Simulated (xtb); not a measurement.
## Run report: CH7FSiSn, single-point calculation

System: CH7FSiSn, SMILES [F][SnH2][CH2][SiH3].
Method: GFN2-xTB (xtb 6.7.1).

The geometry comes from this level: GFN2-xTB.

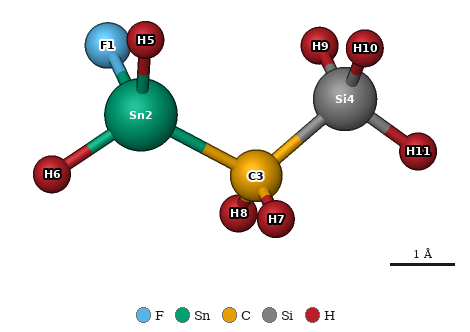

**Figure 1.** The structure as given in the input (ball-and-stick view, seen at a tilt; atoms are numbered from 1 in the order of the input). Sticks mark near contacts. Bond lengths as drawn: C–H 1.09 Å, C–Si 1.91 Å, C–Sn 2.16 Å, F–Sn 1.96 Å, H–Si 1.46 Å and H–Sn 1.70 to 1.71 Å.

Key numbers:

| quantity | value |
| --- | --- |
| outcome | converged |
| electrons treated | 26 |
| total energy | −14.259686 hartree |
| dispersion energy | −0.006701 hartree |
| basis functions | 35 |
| HOMO | −11.40 eV |
| LUMO | −6.44 eV |
| dipole moment | 4.28 D |
| hardware | 1 thread of Intel Xeon @ 2.50GHz (Skylake/Cascade Lake), 189 GiB of memory available, shared host |
| peak memory | 0.071 GiB |

Settings chosen away from the usual ones: method = gfn2-xtb; task = energy; x = {"guess": "sad"}.

The input (start.xyz):
```
11

F     -1.974790     1.665890     0.257730
Sn    -0.034430     1.645470     0.501210
C      0.438610    -0.462420     0.633400
Si    -0.034040    -1.464460    -0.918740
H      0.459430     2.533130    -0.859630
H      0.116640     2.617170     1.895560
H      1.501940    -0.545160     0.842510
H     -0.098330    -0.830030     1.505900
H     -1.475410    -1.418230    -1.123030
H      0.684810    -0.905190    -2.066200
H      0.415580    -2.836150    -0.668690
```

File xcontrol:
```
$scc
   guess=sad
$end
```

Run as:
```bash
xtb start.xyz --gfn 2 --scc -I xcontrol > out.txt
```

What the program printed:
```
* xtb version 6.7.1
   ID    Z sym.   atoms
    1    9 F      1
    2   50 Sn     2
    3    6 C      3
    4   14 Si     4
    5    1 H      5-11

           -------------------------------------------------
          |                Calculation Setup                |
           -------------------------------------------------

          program call               : xtb start.xyz --gfn 2 --scc -I xcontrol
          coordinate file            : start.xyz
          omp threads                :                     1

           -------------------------------------------------
          |                 G F N 2 - x T B                 |
           -------------------------------------------------

      * Hamiltonian:
        H0-scaling (s, p, d)           1.850000    2.230000    2.230000
        zeta-weighting                 0.500000
      * Dispersion:
        s8                             2.700000
        a1                             0.520000
        a2                             5.000000
        s9                             5.000000
      * Repulsion:
        kExp                           1.500000    1.000000
        rExp                           1.000000
      * Coulomb:
        alpha                          2.000000
        third order                    shell-resolved
        anisotropic                    true
        a3                             3.000000
        a5                             4.000000
        cn-shift                       1.200000
        cn-exp                         4.000000
        max-rad                        5.000000

          ...................................................
          :                      SETUP                      :
          :.................................................:
          :  # basis functions                  35          :
          :  # atomic orbitals                  33          :
          :  # shells                           17          :
          :  # electrons                        26          :
          :  max. iterations                   250          :
          :  Hamiltonian                  GFN2-xTB          :
          :  restarted?                      false          :
          :  GBSA solvation                  false          :
          :  PC potential                    false          :
          :  electronic temp.          300.0000000     K    :
          :  accuracy                    1.0000000          :
          :  -> integral cutoff          0.2500000E+02      :
          :  -> integral neglect         0.1000000E-07      :
          :  -> SCF convergence          0.1000000E-05 Eh   :
          :  -> wf. convergence          0.1000000E-03 e    :
          :  Broyden damping             0.4000000          :
          :  net charge                          0          :
          :  unpaired electrons                  0          :
          ...................................................

 iter      E             dE          RMSdq      gap      omega  full diag
   1    -14.1484033 -0.141484E+02  0.102E+01    4.99       0.0  T
   2    -14.2342990 -0.858957E-01  0.592E+00    4.63       1.0  T
   3    -14.3127098 -0.784108E-01  0.585E+00    5.14       1.0  T
   4    -14.3345708 -0.218610E-01  0.386E+00    5.06       1.0  T
   5    -14.3441273 -0.955654E-02  0.939E-01    4.97       1.0  T
   6    -14.3444080 -0.280696E-03  0.379E-01    4.96       1.0  T
   7    -14.3445560 -0.147987E-03  0.237E-01    4.95       1.0  T
   8    -14.3445614 -0.538113E-05  0.932E-02    4.95       1.0  T
   9    -14.3445702 -0.878224E-05  0.421E-02    4.95       1.0  T
  10    -14.3445708 -0.608545E-06  0.117E-02    4.95       2.6  T
  11    -14.3445709 -0.878799E-07  0.821E-03    4.95       3.7  T
  12    -14.3445710 -0.117892E-06  0.914E-04    4.95      33.0  T
  13    -14.3445710 -0.436433E-10  0.754E-04    4.95      40.0  T

   *** convergence criteria satisfied after 13 iterations ***

         #    Occupation            Energy/Eh            Energy/eV
      -------------------------------------------------------------
         1        2.0000           -0.8155545             -22.1924
       ...           ...                  ...                  ...
         7        2.0000           -0.4586060             -12.4793
         8        2.0000           -0.4550777             -12.3833
         9        2.0000           -0.4454692             -12.1218
        10        2.0000           -0.4392824             -11.9535
        11        2.0000           -0.4382497             -11.9254
        12        2.0000           -0.4320189             -11.7558
        13        2.0000           -0.4188250             -11.3968 (HOMO)
        14                         -0.2368027              -6.4437 (LUMO)
        15                         -0.1935154              -5.2658
        16                         -0.1895282              -5.1573
        17                         -0.1841606              -5.0113
        18                         -0.1461507              -3.9770
       ...                                ...                  ...
        33                          0.7877642              21.4362
      -------------------------------------------------------------
                  HL-Gap            0.1820223 Eh            4.9531 eV
             Fermi-level           -0.3278138 Eh           -8.9203 eV

 SCC (total)                   0 d,  0 h,  0 min,  0.020 sec
 SCC setup                      ...        0 min,  0.000 sec (  1.044%)
 Dispersion                     ...        0 min,  0.000 sec (  0.540%)
 classical contributions        ...        0 min,  0.000 sec (  0.224%)
 integral evaluation            ...        0 min,  0.003 sec ( 14.131%)
 iterations                     ...        0 min,  0.011 sec ( 54.720%)
 molecular gradient             ...        0 min,  0.006 sec ( 28.165%)
 printout                       ...        0 min,  0.000 sec (  0.988%)

         :::::::::::::::::::::::::::::::::::::::::::::::::::::
         ::                     SUMMARY                     ::
         :::::::::::::::::::::::::::::::::::::::::::::::::::::
         :: total energy             -14.259685716488 Eh    ::
         :: gradient norm              0.000436035482 Eh/a0 ::
         :: HOMO-LUMO gap              4.953079955820 eV    ::
         ::.................................................::
         :: SCC energy               -14.344562623894 Eh    ::
         :: -> isotropic ES            0.034093656478 Eh    ::
         :: -> anisotropic ES          0.003084245348 Eh    ::
         :: -> anisotropic XC          0.002898528326 Eh    ::
         :: -> dispersion             -0.006701005635 Eh    ::
         :: repulsion energy           0.084876907406 Eh    ::
         :: add. restraining           0.000000000000 Eh    ::
         :: total charge              -0.000000000000 e     ::
         :::::::::::::::::::::::::::::::::::::::::::::::::::::

           -------------------------------------------------
          |                Property Printout                |
           -------------------------------------------------

    * Orbital Energies and Occupations

         #    Occupation            Energy/Eh            Energy/eV
      -------------------------------------------------------------
         1        2.0000           -0.8155545             -22.1924
         2        2.0000           -0.7375799             -20.0706
         3        2.0000           -0.7178780             -19.5345
         4        2.0000           -0.5785586             -15.7434
         5        2.0000           -0.4969056             -13.5215
         6        2.0000           -0.4632473             -12.6056
         7        2.0000           -0.4586060             -12.4793
         8        2.0000           -0.4550777             -12.3833
         9        2.0000           -0.4454692             -12.1218
        10        2.0000           -0.4392824             -11.9535
        11        2.0000           -0.4382497             -11.9254
        12        2.0000           -0.4320189             -11.7558
        13        2.0000           -0.4188250             -11.3968 (HOMO)
        14                         -0.2368027              -6.4437 (LUMO)
        15                         -0.1935154              -5.2658
        16                         -0.1895282              -5.1573
        17                         -0.1841606              -5.0113
        18                         -0.1461507              -3.9770
        19                         -0.1216006              -3.3089
        20                         -0.0993947              -2.7047
        21                         -0.0902379              -2.4555
        22                         -0.0713153              -1.9406
        23                         -0.0634737              -1.7272
        24                         -0.0162505              -0.4422
       ...                                ...                  ...
        33                          0.7877642              21.4362
      -------------------------------------------------------------
                  HL-Gap            0.1820223 Eh            4.9531 eV
             Fermi-level           -0.3278138 Eh           -8.9203 eV

     #   Z          covCN         q      C6AA      α(0)
     1   9 F        0.707    -0.344    12.845     4.232
     2  50 Sn       3.550     0.261   322.594    32.836
     3   6 C        3.601    -0.181    24.702     7.188
     4  14 Si       3.738     0.460    97.984    18.948
     5   1 H        0.927    -0.004     3.126     2.765
     6   1 H        0.925    -0.004     3.120     2.762
     7   1 H        0.926     0.029     2.596     2.520
     8   1 H        0.927     0.044     2.402     2.424
     9   1 H        0.920    -0.073     4.706     3.393
    10   1 H        0.918    -0.092     5.288     3.597
    11   1 H        0.918    -0.097     5.452     3.652

 Mol. C6AA /au·bohr⁶  :       2448.400235
 Mol. C8AA /au·bohr⁸  :     137720.697408
 Mol. α(0) /au        :         84.315304

Wiberg/Mayer (AO) data.
largest (>0.10) Wiberg bond orders for each atom

 ---------------------------------------------------------------------------
     #   Z sym  total        # sym  WBO       # sym  WBO       # sym  WBO
 ---------------------------------------------------------------------------
     1   9 F    1.099 --     2 Sn   0.904
     2  50 Sn   2.981 --     1 F    0.904     3 C    0.679     5 H    0.676
                             6 H    0.673
     3   6 C    3.954 --     7 H    0.981     8 H    0.971     4 Si   0.883
                             2 Sn   0.679     5 H    0.146     6 H    0.142
     4  14 Si   3.598 --     9 H    0.903    10 H    0.898    11 H    0.891
                             3 C    0.883
     5   1 H    0.999 --     2 Sn   0.676     3 C    0.146     6 H    0.110
     6   1 H    0.996 --     2 Sn   0.673     3 C    0.142     5 H    0.110
     7   1 H    0.999 --     3 C    0.981
     8   1 H    0.998 --     3 C    0.971
     9   1 H    0.995 --     4 Si   0.903
    10   1 H    0.992 --     4 Si   0.898
    11   1 H    0.985 --     4 Si   0.891
 ---------------------------------------------------------------------------

Topologies differ in total number of bonds
Writing topology from bond orders to xtbtopo.mol

molecular dipole:
                 x           y           z       tot (Debye)
 q only:        1.167      -0.652      -0.136
   full:        1.461      -0.832       0.117       4.283
molecular quadrupole (traceless):
                xx          xy          yy          xz          yz          zz
 q only:       -4.786       6.258       1.734       1.082       1.023       3.052
  q+dip:       -3.798       7.673      -1.285       1.243      -1.068       5.083
   full:       -4.293       7.314      -0.498       1.527      -0.289       4.790

           -------------------------------------------------
          | TOTAL ENERGY              -14.259685716488 Eh   |
          | GRADIENT NORM               0.000436035482 Eh/α |
          | HOMO-LUMO GAP               4.953079955820 eV   |
           -------------------------------------------------

------------------------------------------------------------------------
------------------------------------------------------------------------
 total:
 *  cpu-time:     0 d,  0 h,  0 min,  0.047 sec
 * ratio c/w:     1.000 speedup
 SCF:
 *  cpu-time:     0 d,  0 h,  0 min,  0.020 sec
 * ratio c/w:     1.000 speedup
```

Standard error:
```
normal termination of xtb
```

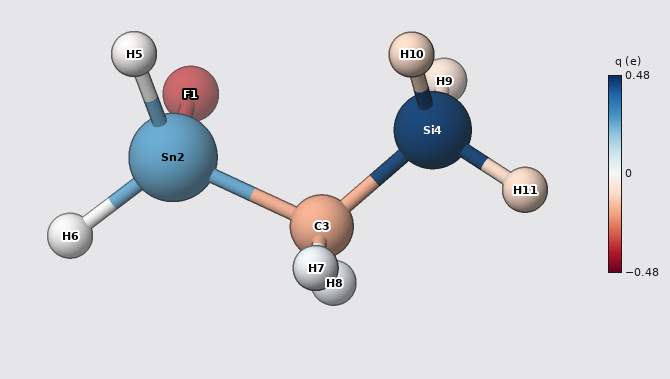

**Figure 2.** Mulliken charges, as the colour of each atom (ball-and-stick view, seen at a tilt; atoms are numbered from 1 in the order of the input). By element: F −0.34, Sn +0.26, C −0.18, Si +0.46 and H −0.10 to +0.04 e.
